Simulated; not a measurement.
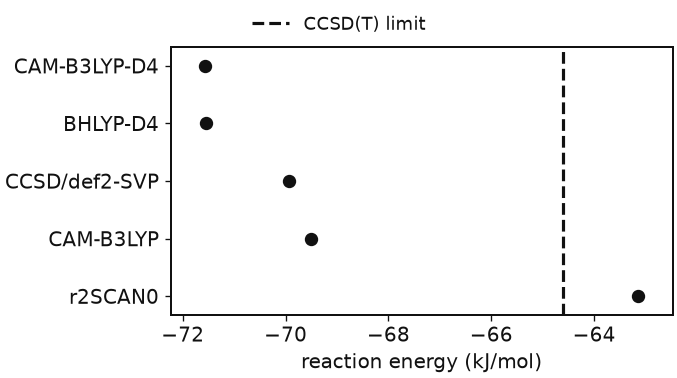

Electronic reaction energy of CH₆Sn ([CH3][SnH3]) + CHF₃O (OC(F)(F)F) → CH₃F₃OSn (FC(F)(F)[O][SnH3]) + CH₄ (C) (SMILES in brackets) at several levels (functionals in def2-TZVPP unless a basis is named), isolated molecules at PBE0-D4 triple-zeta geometries, minima by their frequencies, no zero-point or thermal terms. The line is frozen-core CCSD(T) at the basis limit (MP2 extrapolated from triple and quadruple zeta, plus CCSD(T) less MP2 in a smaller set). No dispersion term is added to CAM-B3LYP and r2SCAN0. The distance of CCSD/def2-SVP to the limit includes basis error. Core potentials past Kr. The limit lies 4.1 kJ/mol from CCSD(T)/def2-TZVPP, so the line itself is uncertain by a part of that.

### What range do the values span, the line included?

From −71.6 kJ/mol (CAM-B3LYP-D4) to −63.1 kJ/mol (r2SCAN0).

### What do zero-point energy and temperature add?

Zero-point change −3.4 kJ/mol; at 298.15 K and 1 bar the CCSD(T) limit plus thermal terms gives an enthalpy of reaction of −65.4 and a free energy of −61.9 kJ/mol (harmonic PBE0-D4 modes, ideal gas).

Caveats: outer-core shells are correlated without core-valence functions, which makes the correlated values less sure; spin-orbit coupling is left out, and with Sn it can shift these values.
